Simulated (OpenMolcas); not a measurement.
Run report: BSiH3, single-point calculation (part 1 of 4)

BSiH3, multiplicity 3, SMILES B[SiH], computed with CCSD/3-21G, ROHF (OpenMolcas 26.06).

The geometry comes from this level: GFN2-xTB.

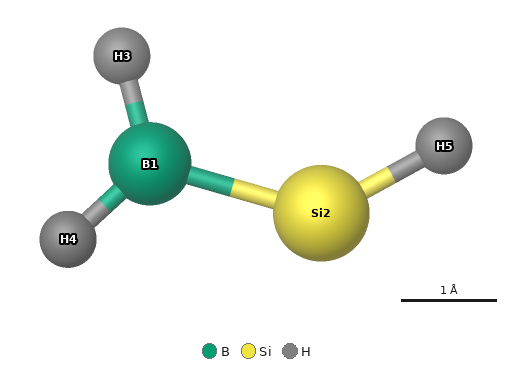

Figure 1. The input geometry (ball-and-stick view, seen on its broad side; atoms are numbered from 1 in the order of the input). Bond lengths as drawn: B–H 1.18 Å, B–Si 1.88 Å and H–Si 1.48 Å.

### Key numbers

```tsv
quantity	value
outcome	converged
total energy	−313.703945 hartree
SCF energy	−313.591501 hartree
CCSD energy	−313.703945 hartree
correlation energy	−0.112444 hartree
basis functions	28
hardware	1 thread of Arm Neoverse V2, 24 GiB of memory available, shared host
wall time	2.4 s
peak memory	0.37 GiB
```

### Input file
```
&GATEWAY
 BasLib=$CurrDir
 Coord=mol.xyz
 Basis=3-21G
 Group=NoSym

&SEWARD

&SCF
 UHF
 Spin=3
 Thresholds=1e-10 1e-07 1e-07 1e-05
 PrOrbitals=1

&RASSCF
 FileOrb=$Project.UnaOrb
 Spin=3
 Nactel=2 0 0
 Inactive=10
 Ras2=2
 OutOrbitals=Canonical
 OrbListing=Nothing

&MOTRA
 JobIph
 Frozen=6

&CCSDT
 CCSD
 Iterations=80
 Accuracy=1e-08
 Extrapolation=5 4
```

### File mol.xyz
```
5

B     -0.206730    -0.708170     0.126670
Si     0.760780     0.829450    -0.350440
H     -1.303690    -0.620750     0.549520
H      0.263590    -1.779740     0.010050
H      0.486040     2.279200    -0.335800
```

Launch command:
```bash
export MOLCAS_MEM=1860
pymolcas job.input > job.log
```

### Output
```
--- Start Module: gateway ---

                                              &GATEWAY

                       available to each process: 1.9 GB of memory, 1 thread

 Basis Set     1 Label: B.3-21G
 Basis set is read from library:.
 basistype.tbl is not found

 Basis Set     2 Label: SI.3-21G
 Basis set is read from library:.
 basistype.tbl is not found

 Basis Set     3 Label: H.3-21G
 Basis set is read from library:.
 basistype.tbl is not found

++    Symmetry information:
      ---------------------

                    Character Table for C1

                             E
                    a        1  x, y, xy, Rz, z, xz, Ry, yz, Rx, I
--

++    Basis set information:
      ----------------------

      Basis set label: B.3-21G.........

      Electronic valence basis set:
      ------------------
      Associated Effective Charge   5.000000 au
      Associated Actual Charge      5.000000 au
      Nuclear Model: Point charge

      Shell  nPrim  nBasis  Cartesian Spherical Contaminant
         s       6       3        X
         p       3       2        X

      Basis set label: SI.3-21G.........

      Electronic valence basis set:
      ------------------
      Associated Effective Charge  14.000000 au
      Associated Actual Charge     14.000000 au
      Nuclear Model: Point charge

      Shell  nPrim  nBasis  Cartesian Spherical Contaminant
         s       9       4        X
         p       6       3        X

      Basis set label: H.3-21G.........

      Electronic valence basis set:
      ------------------
      Associated Effective Charge   1.000000 au
      Associated Actual Charge      1.000000 au
      Nuclear Model: Point charge

      Shell  nPrim  nBasis  Cartesian Spherical Contaminant
         s       3       2        X
--

++    Molecular structure info:
      -------------------------

                    ************************************************
                    **** Cartesian Coordinates / bohr, angstrom ****
                    ************************************************

     Center  Label                x              y              z                     x              y              z
        1      B1              -0.390663      -1.338247       0.239372             -0.206730      -0.708170       0.126670
        2      SI2              1.437666       1.567433      -0.662236              0.760780       0.829450      -0.350440
        3      H3              -2.463617      -1.173047       1.038442             -1.303690      -0.620750       0.549520
        4      H4               0.498113      -3.363221       0.018992              0.263590      -1.779740       0.010050
        5      H5               0.918482       4.307064      -0.634570              0.486040       2.279200      -0.335800

                    ***************************************
                    *    InterNuclear Distances / bohr    *
                    ***************************************

               1 B1            2 SI2           3 H3            4 H4            5 H5
    1 B1       0.000000
    2 SI2      3.549459        0.000000
    3 H3       2.227766        5.061872        0.000000
    4 H4       2.222388        5.065391        3.822039        0.000000
    5 H5       5.860646        2.788529        6.653509        7.709548        0.000000

                    *******************************************
                    *    InterNuclear Distances / angstrom    *
                    *******************************************

               1 B1            2 SI2           3 H3            4 H4            5 H5
    1 B1       0.000000
    2 SI2      1.878293        0.000000
    3 H3       1.178883        2.678627        0.000000
    4 H4       1.176037        2.680489        2.022536        0.000000
    5 H5       3.101320        1.475626        3.520886        4.079717        0.000000

                    **************************************
                    *    Valence Bond Angles / degree    *
                    **************************************
                          Atom centers                 Phi
                      3 H3       1 B1       4 H4       118.38
--

            Nuclear Potential Energy             36.16053771 au

--- Stop Module: gateway /rc=_RC_ALL_IS_WELL_ ---

--- Start Module: seward ---

                                              &SEWARD

                       available to each process: 1.9 GB of memory, 1 thread

               SEWARD will generate:
                  Multipole Moment integrals up to order  2
                  Kinetic Energy integrals
                  Nuclear Attraction integrals (point charge)
                  One-Electron Hamiltonian integrals
                  Velocity integrals
                  Orbital angular momentum around (  0.8299   0.6876  -0.3681 )
                  Velocity quadrupole around (  0.8299   0.6876  -0.3681 )
                  Two-Electron Repulsion integrals

                   Integrals are discarded if absolute value <: 1.00E-14
                   Integral cutoff threshold is set to       <: 1.00E-16

            Nuclear Potential Energy             36.16053771 au

      Basis set specifications :
      Symmetry species         a
      Basis functions           28

--- Stop Module: seward /rc=_RC_ALL_IS_WELL_ ---

--- Start Module: scf ---

                                                &SCF

                       available to each process: 1.9 GB of memory, 1 thread

++    Input section:
      --------------

      Header of the integral files:

      Cartesian coordinates in angstrom:
      -----------------------------------------------------
      No.  Label        X            Y            Z
      -----------------------------------------------------
       1   B1        -0.20673000  -0.70817000   0.12667000
       2   SI2        0.76078000   0.82945000  -0.35044000
       3   H3        -1.30369000  -0.62075000   0.54952000
       4   H4         0.26359000  -1.77974000   0.01005000
       5   H5         0.48604000   2.27920000  -0.33580000
      -----------------------------------------------------
      Nuclear repulsion energy =   36.16053771
--

++    Orbital specifications:
      -----------------------

      Symmetry species               1
                                     a
      Frozen orbitals                0
      Start temperature = 0.500
      End temperature   = 0.010
      Temperature Factor= 0.460
      Deleted orbitals               0
      Total number of orbitals      28
      Number of basis functions     28
--

      Molecular charge                           0.000

++    Optimization specifications:
      ----------------------------

      SCF Algorithm: Conventional USCF
      D(i)-D(i-1) density differences are used
      Number of density matrices in core                 5
      Maximum number of NDDO SCF iterations            400
      Maximum number of HF SCF iterations              400
      Threshold for SCF energy change             1.00E-10
      Threshold for density matrix                1.00E-07
      Threshold for Fock matrix                   1.00E-07
      Threshold for linear dependence             1.00E-09
      Threshold at which DIIS is turned on        1.50E-01
      Maximum depth in the DIIS procedure                5
      Maximum depth in the BFGS Hessian update          30
      Threshold at which QNR/C2DIIS is turned on  7.50E-02
      Threshold for Norm(delta) (QNR/C2DIIS)      1.00E-05
      All orbitals punched on: UHFORB
--

      Input vectors read from INPORB
      Orbital file label: *Guess orbitals

++ Convergence information
                               UHF SCF        iterations: Energy and convergence statistics

Iter     Tot. SCF        One-elec.       Two-elec.     Energy      Max Dij or  Max Fij      DNorm      TNorm      AccCon     Time
         Energy          Energy          Energy        Change      Delta Norm                                                in Sec.
   1  -310.575216538  -502.481299670   155.745545419   0.00E+00    6.17E-02*   3.05E-01*    7.33E+00   6.80E+01   None         0.
   2  -311.492304860  -501.960952398   154.308109825  -9.17E-01*   2.19E-01*   1.42E-01*    8.90E+00   6.75E+01   EDIIS        0.
   3  -312.835995762  -503.901884662   154.905351187  -1.34E+00*   4.78E-01*   2.03E-01*    7.74E+00   6.77E+01   EDIIS        0.
   4  -313.327517156  -505.274208746   155.786153877  -4.92E-01*   4.63E-01*   2.19E-01*    3.73E+00   6.79E+01   EDIIS        0.
   5  -313.561647498  -504.838500768   155.116315557  -2.34E-01*   2.78E-01*   1.33E-01*    1.59E+00   6.78E+01   EDIIS        0.
   6  -313.588031089  -505.041746770   155.293177968  -2.64E-02*   4.72E-02*   5.28E-02*    7.27E-01   6.78E+01   EDIIS        0.
   7  -313.591470169  -505.065973901   155.313966020  -3.44E-03*   6.12E-02*   1.22E-02*    1.87E-01   6.78E+01   EDIIS        0.

       Fermi aufbau procedure completed!
      nOcc(alpha)=   12
      nOcc(beta) =   10

   8  -313.592345858  -505.068540956   155.315657385  -8.76E-04*   5.30E-02*   1.57E-03*    8.40E-02   6.78E+01   c2DIIS       0.
   9  -313.592459469  -505.071720101   155.318722919  -1.14E-04*   3.71E-02*   5.70E-03*    7.21E-02   6.78E+01   QNRc2DIIS    0.
  10  -313.592770134  -505.081577978   155.328270132  -3.11E-04*   9.40E-02*   4.56E-03*    5.09E-02   6.78E+01   QNRc2DIIS    0.
  11  -313.593072067  -505.097140688   155.343530909  -3.02E-04*   4.76E-03*   5.68E-04*    1.24E-01   6.78E+01   QNRc2DIIS    0.
  12  -313.593076399  -505.098462301   155.344848189  -4.33E-06*   4.09E-03*   2.97E-04*    7.05E-03   6.78E+01   QNRc2DIIS    0.
  13  -313.593078229  -505.098670136   155.345054195  -1.83E-06*   1.26E-03*   5.97E-05*    7.79E-03   6.78E+01   QNRc2DIIS    0.
  14  -313.593078344  -505.098965673   155.345349617  -1.16E-07*   3.31E-04*   1.75E-05*    2.19E-03   6.78E+01   QNRc2DIIS    0.
  15  -313.593078352  -505.098800096   155.345184032  -7.55E-09*   6.71E-05*   6.83E-06*    5.58E-04   6.78E+01   QNRc2DIIS    0.
  16  -313.593078352  -505.098797668   155.345181603  -6.88E-10*   2.40E-05*   1.91E-06*    1.44E-04   6.78E+01   QNRc2DIIS    0.
  17  -313.593078352  -505.098796976   155.345180911  -7.40E-11    1.09E-05*   6.33E-07*    4.57E-05   6.78E+01   QNRc2DIIS    0.
  18  -313.593078352  -505.098798567   155.345182502  -1.13E-11    4.10E-06    2.31E-07*    1.85E-05   6.78E+01   QNRc2DIIS    0.
  19  -313.593078352  -505.098797762   155.345181697  -2.05E-12    1.01E-06    7.06E-08     7.16E-06   6.78E+01   QNRc2DIIS    0.

       Convergence after  19 Iterations
--

 *****************************************************************************************************************************
 *                                             SCF/KS-DFT Program, Final results                                             *
 *                                                       Final Results                                                       *
 *****************************************************************************************************************************

::    Total SCF energy                               -313.5930783525
      One-electron energy                            -505.0987977624
      Two-electron energy                             155.3451816973
      Nuclear repulsion energy                         36.1605377126
      Kinetic energy (interpolated)                   313.5157982522
      Virial theorem                                    1.0002464951
      Total spin, S(S+1)                                2.0073073845
      Total spin, S                                     1.0024338203
      Max non-diagonal density matrix element           0.0000004412
      Max non-diagonal Fock matrix element              0.0000000716

      All orbitals with orbital energies smaller than  E(LUMO)+0.5 are printed

++    Molecular orbitals:
      -------------------

      Title: UHF orbitals (alpha)

      Molecular orbitals for symmetry species 1: a

          Orbital            1         2         3         4         5         6         7         8         9        10
          Energy          -68.2895   -7.5729   -6.1066   -4.2054   -4.2051   -4.1978   -0.7792   -0.6479   -0.5203   -0.4707
          Occ. No.          1.0000    1.0000    1.0000    1.0000    1.0000    1.0000    1.0000    1.0000    1.0000    1.0000

        1 B1     1s        -0.0001    0.9884    0.0002    0.0002   -0.0000    0.0003   -0.1502    0.1265   -0.0023    0.0062
        2 B1     1s         0.0004    0.0938   -0.0034    0.0018   -0.0000    0.0029    0.1763   -0.1435    0.0015    0.0011
        3 B1     1s         0.0001   -0.0723    0.0079    0.0004    0.0000    0.0020    0.3339   -0.3380    0.0029   -0.0697
        4 B1     2px        0.0005    0.0014   -0.0022    0.0008   -0.0006    0.0033    0.0272    0.0642   -0.3071   -0.0686
        5 B1     2px       -0.0003   -0.0071    0.0008   -0.0010    0.0013    0.0038    0.0166   -0.0025   -0.1670    0.0011
        6 B1     2py        0.0008    0.0022   -0.0036    0.0032   -0.0001    0.0041    0.0475    0.1150    0.1603   -0.2934
        7 B1     2py       -0.0001   -0.0101    0.0028    0.0033    0.0002    0.0019    0.0509    0.0053    0.0914   -0.2097
        8 B1     2pz       -0.0003   -0.0007    0.0011   -0.0005   -0.0015   -0.0015   -0.0137   -0.0324    0.1099    0.0454
        9 B1     2pz        0.0001    0.0035   -0.0005    0.0002    0.0032   -0.0016   -0.0098    0.0007    0.0595    0.0129
       10 SI2    1s         0.9877   -0.0000   -0.2902    0.0006   -0.0000    0.0006    0.0494    0.0371   -0.0060   -0.0114
       11 SI2    1s         0.0465    0.0001    1.0039   -0.0019    0.0000   -0.0021   -0.2547   -0.1944    0.0317    0.0585
       12 SI2    1s        -0.0127   -0.0038    0.1078   -0.0023    0.0000   -0.0017    0.3226    0.2393   -0.0424   -0.0876
       13 SI2    1s         0.0054    0.0285   -0.0462   -0.0007    0.0000   -0.0036    0.2623    0.3570   -0.0688   -0.0653
       14 SI2    2px       -0.0001   -0.0003    0.0028    0.9089    0.3504    0.0341    0.0255   -0.0168    0.0395   -0.0308
       15 SI2    2px        0.0003    0.0004   -0.0016    0.0827    0.0315    0.0048   -0.0396    0.0382   -0.0786    0.0627
       16 SI2    2px       -0.0001   -0.0094    0.0037   -0.0248   -0.0102   -0.0008    0.0148    0.0039   -0.0571   -0.0086
       17 SI2    2py       -0.0000   -0.0005    0.0022   -0.0597    0.0586    0.9699    0.0243   -0.0713   -0.0571   -0.1641
       18 SI2    2py        0.0003    0.0008   -0.0012   -0.0038    0.0053    0.0923   -0.0414    0.1329    0.1096    0.3266
       19 SI2    2py       -0.0002   -0.0163    0.0030    0.0014   -0.0017   -0.0270    0.0130   -0.0036    0.0521    0.1289
       20 SI2    2pz        0.0000    0.0001   -0.0012   -0.3470    0.9079   -0.0758   -0.0115    0.0111   -0.0118    0.0226
       21 SI2    2pz       -0.0001   -0.0002    0.0007   -0.0317    0.0815   -0.0078    0.0181   -0.0234    0.0238   -0.0455
       22 SI2    2pz        0.0001    0.0047   -0.0016    0.0095   -0.0263    0.0021   -0.0066   -0.0013    0.0190   -0.0049
       23 H3     1s         0.0001   -0.0039   -0.0007    0.0004   -0.0000   -0.0001    0.0961   -0.1412    0.2222    0.0363
       24 H3     1s        -0.0007    0.0103    0.0018   -0.0059    0.0000    0.0009    0.0466   -0.1361    0.2571    0.0997
       25 H4     1s         0.0001   -0.0040   -0.0007   -0.0002    0.0000    0.0004    0.0942   -0.1429   -0.1763    0.1582
       26 H4     1s        -0.0004    0.0111    0.0025    0.0031   -0.0000   -0.0056    0.0576   -0.1357   -0.1921    0.1808
       27 H5     1s         0.0009   -0.0005   -0.0043    0.0015   -0.0000   -0.0070    0.0885    0.1532    0.0552    0.1827
       28 H5     1s        -0.0004    0.0014    0.0044   -0.0008    0.0000    0.0044    0.0675    0.1736    0.0789    0.2953

          Orbital           11        12        13        14        15        16        17        18        19        20
          Energy           -0.3364   -0.3232    0.0795    0.1671    0.2201    0.3446    0.3952    0.4070    0.4817    0.5066
          Occ. No.          1.0000    1.0000    0.0000    0.0000    0.0000    0.0000    0.0000    0.0000    0.0000    0.0000
```
